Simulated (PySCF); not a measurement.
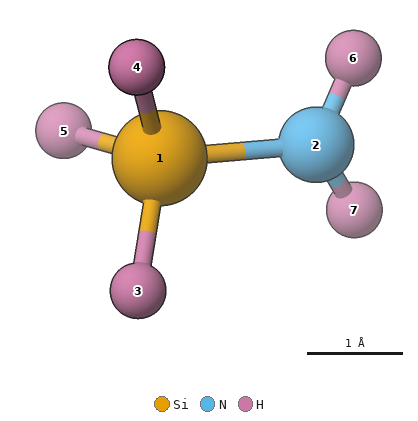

The structure (ball-and-stick view, seen at a tilt; atoms are numbered from 1 in the order of the input). Bond lengths as drawn: H–N 1.01 Å, H–Si 1.49 Å and N–Si 1.72 Å.

## Run report: SiNH$_{5}$, single-point calculation

System: SiNH$_{5}$, multiplicity 3, SMILES [SiH3]N.
Method: HF/3-21G, UHF (PySCF 2.14.0).

The geometry is that of the parent species in another charge or spin state. The geometry comes from this level: PBE0-D4/def2-TZVP.

### Output
```
[file] SyntaxWarning: invalid escape sequence '\W'
  S = {(paw_set(r)[0], bool(re.search(r"spin_orbit\W+true|paw_fr", str((r.get("files") or {}).get("input") or "")) or re.search("(?i)spin.orbit\W+(value\W+)?(true|yes)|value\W+spin-orbit", json.dumps(r.get("inputs"), default=str)))) for r in records}

PySCF version 2.14.0

[INPUT] num. atoms = 7
[INPUT] num. electrons = 26
[INPUT] charge = 0
[INPUT] spin (= nelec alpha-beta = 2S) = 2
[INPUT] symmetry False subgroup None
[INPUT] Mole.unit = bohr
[INPUT] Symbol           X                Y                Z      unit          X                Y                Z       unit  Magmom
[INPUT]  1 Si    -0.413010112870  -0.292700086436  -0.422350090643 AA   -0.780476000000  -0.553123000000  -0.798126000000 Bohr   0.0
[INPUT]  2 N      0.611760077279   0.348670101680   0.801280132775 AA    1.156059000000   0.658891000000   1.514200000000 Bohr   0.0
[INPUT]  3 H     -0.018320115042  -1.706329799903  -0.653330122260 AA   -0.034620000000  -3.224496000000  -1.234615000000 Bohr   0.0
[INPUT]  4 H     -1.813170149610  -0.217090188185   0.068940148684 AA   -3.426395000000  -0.410241000000   0.130278000000 Bohr   0.0
[INPUT]  5 H     -0.367930035449   0.402729787193  -1.743970174915 AA   -0.695287000000   0.761049000000  -3.295626000000 Bohr   0.0
[INPUT]  6 H      0.391580023359   1.238230222667   1.219479886553 AA    0.739979000000   2.339916000000   2.304483000000 Bohr   0.0
[INPUT]  7 H      1.609099837523   0.226510071717   0.729930111072 AA    3.040758000000   0.428042000000   1.379368000000 Bohr   0.0

nuclear repulsion = 64.8398392707154
number of shells = 22
number of NR pGTOs = 57
number of NR cGTOs = 32
basis = 3-21g
ecp = {}

******** <class 'pyscf.scf.uhf.UHF'> ********
method = UHF
initial guess = minao
damping factor = 0
level_shift factor = 0
DIIS = <class 'pyscf.scf.diis.CDIIS'>
diis_start_cycle = 1
diis_space = 8
diis_damp = 0
SCF conv_tol = 1e-10
SCF conv_tol_grad = None
SCF max_cycles = 50
direct_scf = True
direct_scf_tol = 1e-13
number electrons alpha = 14  beta = 12
Set gradient conv threshold to 1e-05
init E= -344.090296965425
  alpha nocc = 14  HOMO = 0.0978491787807716  LUMO = 0.180529985010078
  beta  nocc = 12  HOMO = -0.386628653310336  LUMO = -0.278014257957337

WARN: HOMO 0.0978491787807716 >= LUMO -0.278014257957337

cycle= 1 E= -344.167068883049  delta_E= -0.0768  |g|= 0.195  |ddm|= 3.13
  alpha nocc = 14  HOMO = -0.103050695738383  LUMO = 0.220521722738086
  beta  nocc = 12  HOMO = -0.446740128730733  LUMO = -0.0844161981991731
  HOMO = -0.103050695738  LUMO = -0.0844161981992  gap/eV = 0.50707
cycle= 2 E= -344.205748758925  delta_E= -0.0387  |g|= 0.0785  |ddm|=  0.6
  alpha nocc = 14  HOMO = -0.0887737899373753  LUMO = 0.230930539267082
  beta  nocc = 12  HOMO = -0.435529431739868  LUMO = -0.0143352626281454
  HOMO = -0.0887737899374  LUMO = -0.0143352626281  gap/eV = 2.02558
cycle= 3 E= -344.214927962685  delta_E= -0.00918  |g|= 0.0455  |ddm|= 0.183
  alpha nocc = 14  HOMO = -0.0919488465469507  LUMO = 0.233423783507749
  beta  nocc = 12  HOMO = -0.441017407357028  LUMO = 0.000149382403714426
  HOMO = -0.091948846547  LUMO = 0.000149382403714  gap/eV = 2.50612
cycle= 4 E= -344.218825112802  delta_E= -0.0039  |g|= 0.0186  |ddm|=  0.2
  alpha nocc = 14  HOMO = -0.0950978327560854  LUMO = 0.232118225178715
  beta  nocc = 12  HOMO = -0.448626600572665  LUMO = 0.00844190013963164
  HOMO = -0.0950978327561  LUMO = 0.00844190013963  gap/eV = 2.81746
cycle= 5 E= -344.220188668585  delta_E= -0.00136  |g|= 0.00864  |ddm|= 0.16
  alpha nocc = 14  HOMO = -0.0950298867679242  LUMO = 0.232877941214137
  beta  nocc = 12  HOMO = -0.449803441726353  LUMO = 0.0108550280925916
  HOMO = -0.0950298867679  LUMO = 0.0108550280926  gap/eV = 2.88128
cycle= 6 E= -344.220482711681  delta_E= -0.000294  |g|= 0.00407  |ddm|= 0.0914
  alpha nocc = 14  HOMO = -0.0957268340319763  LUMO = 0.232534595638851
  beta  nocc = 12  HOMO = -0.452240047542364  LUMO = 0.0112784404819917
  HOMO = -0.095726834032  LUMO = 0.011278440482  gap/eV = 2.91176
cycle= 7 E= -344.220547728307  delta_E= -6.5e-05  |g|= 0.00112  |ddm|= 0.0567
  alpha nocc = 14  HOMO = -0.0957407905258423  LUMO = 0.232506710246357
  beta  nocc = 12  HOMO = -0.452683361867456  LUMO = 0.0114476569093878
  HOMO = -0.0957407905258  LUMO = 0.0114476569094  gap/eV = 2.91675
cycle= 8 E= -344.220551460448  delta_E= -3.73e-06  |g|= 0.000464  |ddm|= 0.0105
  alpha nocc = 14  HOMO = -0.0957863381020037  LUMO = 0.232434602372463
  beta  nocc = 12  HOMO = -0.452848505170498  LUMO = 0.0114659779438089
  HOMO = -0.095786338102  LUMO = 0.0114659779438  gap/eV = 2.91848
cycle= 9 E= -344.220552204903  delta_E= -7.44e-07  |g|= 0.000179  |ddm|= 0.00545
  alpha nocc = 14  HOMO = -0.0957993840273459  LUMO = 0.232429770899812
  beta  nocc = 12  HOMO = -0.452896319161753  LUMO = 0.0114962927542503
  HOMO = -0.0957993840273  LUMO = 0.0114962927543  gap/eV = 2.91966
cycle= 10 E= -344.220552330379  delta_E= -1.25e-07  |g|= 6.53e-05  |ddm|= 0.00273
  alpha nocc = 14  HOMO = -0.0957989133902739  LUMO = 0.232416491117595
  beta  nocc = 12  HOMO = -0.452920171915323  LUMO = 0.0114901240186538
  HOMO = -0.0957989133903  LUMO = 0.0114901240187  gap/eV = 2.91948
cycle= 11 E= -344.220552351289  delta_E= -2.09e-08  |g|= 2.75e-05  |ddm|= 0.00135
  alpha nocc = 14  HOMO = -0.095801324126374  LUMO = 0.232414607372639
  beta  nocc = 12  HOMO = -0.452935490093433  LUMO = 0.0115037348223521
  HOMO = -0.0958013241264  LUMO = 0.0115037348224  gap/eV = 2.91992
cycle= 12 E= -344.220552355075  delta_E= -3.79e-09  |g|= 1.45e-05  |ddm|= 0.000534
  alpha nocc = 14  HOMO = -0.0957992463987782  LUMO = 0.232412815504678
  beta  nocc = 12  HOMO = -0.45293660846811  LUMO = 0.0115041119205985
  HOMO = -0.0957992463988  LUMO = 0.0115041119206  gap/eV = 2.91987
cycle= 13 E= -344.22055235626  delta_E= -1.18e-09  |g|= 6.54e-06  |ddm|= 0.00032
  alpha nocc = 14  HOMO = -0.0957992510981409  LUMO = 0.232411441532983
  beta  nocc = 12  HOMO = -0.452938931450686  LUMO = 0.0115037273300556
  HOMO = -0.0957992510981  LUMO = 0.0115037273301  gap/eV = 2.91986
cycle= 14 E= -344.220552356494  delta_E= -2.34e-10  |g|= 1.87e-06  |ddm|= 0.000172
  alpha nocc = 14  HOMO = -0.0957989594023458  LUMO = 0.232411552975478
  beta  nocc = 12  HOMO = -0.452938835466066  LUMO = 0.0115039969276536
  HOMO = -0.0957989594023  LUMO = 0.0115039969277  gap/eV = 2.91986
cycle= 15 E= -344.220552356504  delta_E= -1e-11  |g|= 9.26e-07  |ddm|= 1.29e-05
  alpha nocc = 14  HOMO = -0.0957990279811534  LUMO = 0.232411529358582
  beta  nocc = 12  HOMO = -0.452938967591381  LUMO = 0.0115039288078043
  HOMO = -0.0957990279812  LUMO = 0.0115039288078  gap/eV = 2.91986
```

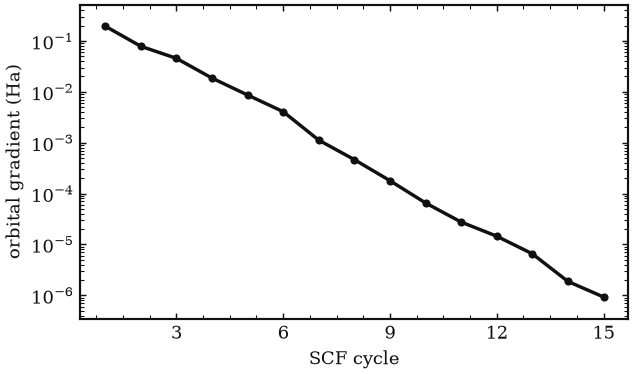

Convergence of the self-consistent field: orbital gradient against the SCF cycle. The residual falls at every step.

```
Extra cycle  E= -344.220552356507  delta_E= -3.18e-12  |g|= 6.36e-07  |ddm|= 5.16e-06
converged SCF energy = -344.220552356507  <S^2> = 2.0094289  2S+1 = 3.0062794
total energy: -344.22055236 hartree
```

The run was set up as follows.

### The input (run.py)
```python
from pyscf import gto, scf

mol = gto.Mole()
mol.atom = '''
Si    -0.780476    -0.553123    -0.798126
N      1.156059     0.658891     1.514200
H     -0.034620    -3.224496    -1.234615
H     -3.426395    -0.410241     0.130278
H     -0.695287     0.761049    -3.295626
H      0.739979     2.339916     2.304483
H      3.040758     0.428042     1.379368
'''
mol.unit = 'bohr'
mol.verbose = 4
mol.spin = 2
mol.max_memory = 1860
mol.basis = '3-21g'
mol.charge = 0
mol.build()

mf = scf.UHF(mol)
mf.conv_tol = 1e-10
mf.kernel()
if not mf.converged:
    mf = mf.newton().run(mf.mo_coeff, mf.mo_occ)

e_tot = mf.e_tot
print(f'total energy: {e_tot:.8f} hartree')
```

Run as:
```bash
OMP_NUM_THREADS=1 python run.py
```

### Key numbers

```json
{"quantity": "outcome", "value": "converged"}
{"quantity": "total energy", "value": "−344.220552 hartree"}
{"quantity": "basis functions", "value": "32"}
{"quantity": "⟨S²⟩", "value": "2.009"}
{"quantity": "dipole moment", "value": "4.04 D"}
{"quantity": "hardware", "value": "1 thread of Arm Neoverse V1, 24 GiB of memory available, shared host"}
{"quantity": "wall time", "value": "0.68 s"}
{"quantity": "peak memory", "value": "0.095 GiB"}
```

### Remarks

Further notes kept with the run: the logged alpha LUMO, the gap or both are in doubt.
